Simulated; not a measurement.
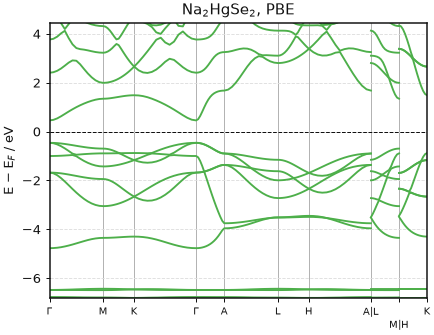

Write a caption that states what the plot shows.

Band structure of Na$_{2}$HgSe$_{2}$, space group P6/mmm, 5 atoms in the cell. Computed with an electronic-structure code: DFT PBE, scalar-relativistic, plane waves, PAW, no spin polarisation, 6×6×4 k mesh, 420 eV cutoff. Energies are counted from the Fermi level.

The bands leave a gap. The gap along this path is 0.92 eV and direct: both edges lie at Γ. Two bands meet at the valence-band top at Γ: it is doubly degenerate (spin aside). The top valence band spans 1.2 eV and the lowest conduction band 2.9 eV. The direct gaps are 5.08 eV at H, 3.96 eV at L and 0.92 eV at Γ.

The structure is an invented one, so it need not be a known or stable phase. Spin-orbit coupling is left out, which matters for Hg.

The PBE single point behind this (5 atoms in its input) took 67 s of wall time on one thread of Arm Neoverse V1, with a peak memory of 0.73 GiB. The host was shared, so the time is rough. The program was a development build.
